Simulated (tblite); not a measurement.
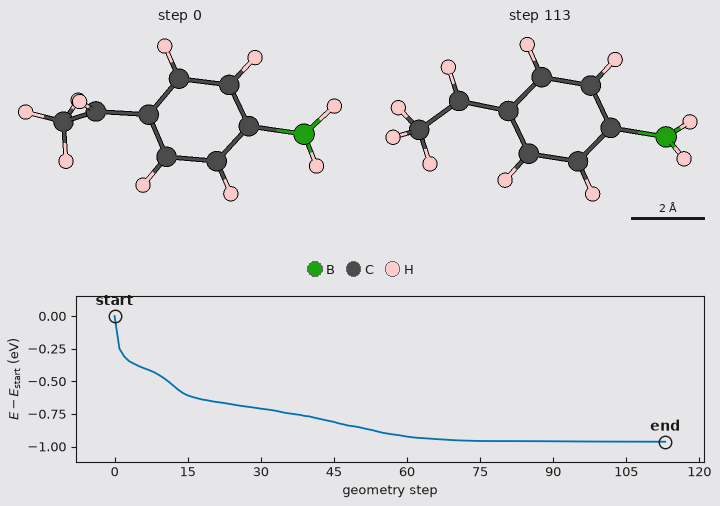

First and last geometry of a relaxation of C8H10B (charge +1), with the history of the run. The picture is a ball-and-stick view, seen at a tilt.

Theory: GFN2-xTB geometry optimisation, gas phase in tblite 0.8.0. 

Read the history and describe the run.

It converged. An H atom moves most after the best rigid fit: 1.61 Å. Largest moves by element: H 1.61 Å, C 0.47 Å, B 0.22 Å. Among the contacts that change: C–C 1.454 → 1.383 Å, C–C 1.514 → 1.452 Å, C–C 1.370 → 1.430 Å, C–C 1.375 → 1.414 Å. Bond angles that change, for instance: H–C–H 113.7° → 103.8°, C–C–C 115.4° → 123.8°, C–C–H 106.9° → 114.9°. Among other motions, torsion angles change about B–C by about 85°, C–C by about 70°, C–C by about 50°. Over 113 geometry steps the energy falls by 0.963 eV.

```
step  E − E(0), eV
   0        0.0000
   1       -0.2495
   2       -0.3104
   3       -0.3458
   4       -0.3653
   5       -0.3837
   6       -0.3989
   7       -0.4125
   8       -0.4281
   9       -0.4485
  10       -0.4724
  15       -0.6077
  21       -0.6585
  26       -0.6880
  32       -0.7188
  37       -0.7519
  43       -0.7953
  48       -0.8392
  53       -0.8747
  59       -0.9163
  64       -0.9370
  70       -0.9515
  75       -0.9569
  80       -0.9577
  86       -0.9584
  91       -0.9594
  97       -0.9611
 102       -0.9617
 108       -0.9623
 113       -0.9627
```
